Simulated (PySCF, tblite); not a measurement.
# C5H5ClNO radical: geometry, infrared bands and EPR parameters

What infrared bands and EPR parameters should C5H5ClNO radical (`O=C[N]/C=C/C=C/Cl`) show?

Computed with tblite 0.8.0 and PySCF 2.14.0, with density-fitted response routines of our own, on a single molecule in the gas phase. Atoms are numbered from 0 throughout.

## Step 1: The molecule as given

13 atoms, charge 0, multiplicity 2; geometry from: force field or distance geometry start.

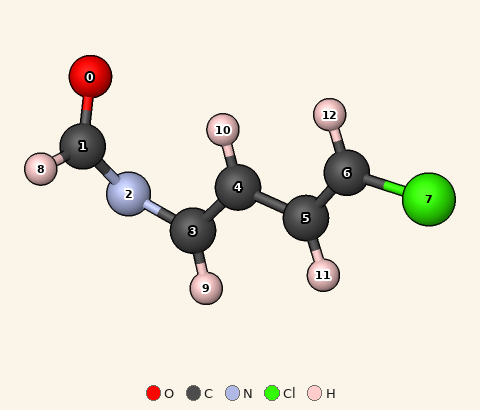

The starting geometry (oxygen red, carbon dark grey, nitrogen light blue, chlorine green, hydrogen pink), atoms numbered; sticks join atoms by distance.

## Step 2: Optimising the geometry with GFN2-xTB

Job settings and geometry (Å):

```
{"job": {"kind": "relax", "xc": "GFN2-xTB", "basis": "xTB"}, "charge": 0, "multiplicity": 2}
O      2.798700     0.042100     1.586400
C      2.721200     0.148400     0.327700
N      2.073100    -0.892700    -0.378400
C      0.729800    -0.749300    -0.875400
C     -0.157600    -0.230700    -0.013500
C     -1.565700    -0.038200    -0.395800
C     -2.375500     0.493300     0.493800
Cl    -4.068100     0.787200     0.212900
H      3.168600     0.993600    -0.197500
H      0.428800    -1.063400    -1.860700
H      0.185100     0.060200     0.967000
H     -1.957100    -0.313100    -1.361500
H     -1.985700     0.763100     1.477300
```

The run is started by

```console
OMP_NUM_THREADS=1 python probes_run.py task.json out
```

This one command runs all jobs of the session in turn.

**Question.** This job is followed by: GFN2-xTB harmonic vibrations, gas phase; UKS B3LYP, pcH-1 on C Cl H N O, non-relativistic, mean-field spin-orbit, GIAO. What will the session give for the following? strongest single infrared mode (GFN2-xTB); zero-point energy (GFN2-xTB); g(iso) (B3LYP); ⟨S²⟩; largest a(iso); potential on the surface of density 0.002 e/bohr³, 1st and 99th percentile.

**Answer**, as computed:

```
                                                                  quantity                  value
                                 strongest single infrared mode (GFN2-xTB)  1763 cm⁻¹, 608 km/mol
                                              zero-point energy (GFN2-xTB)          53.9 kcal/mol
                                                            g(iso) (B3LYP)                2.00516
                                                                      ⟨S²⟩     0.784 (exact 0.75)
                                                            largest a(iso)    13C on C6, 49.7 MHz
potential on the surface of density 0.002 e/bohr³, 1st and 99th percentile     -1.93 V and 1.69 V
```

In words: The optimisation took 64 steps and gained 1.389 eV; among the close pairs (by a distance rule), N2–C3 changed most, from 1.439 to 1.280 Å. No mode is imaginary among the 33: a minimum at this level. The strongest single mode, at 1763 cm⁻¹, moves mainly C1 and O0. Unscaled tight-binding wavenumbers are off by several per cent, some by more. Its intensities can rank the bands wrongly. The largest spin populations lie on C4 (0.51 e), C6 (0.47 e). The isotropic g lies 2.8 ppt above the free-electron value. These values are for one conformer; the search (at its own cheap level) found 1 more, at 0.74 kcal/mol, and measured spectra average over such forms.

Wall times with 13 atoms in the input: PySCF, 84 s, on one thread of Arm Neoverse V1. The times give a sense of scale. The hosts were shared with other jobs.
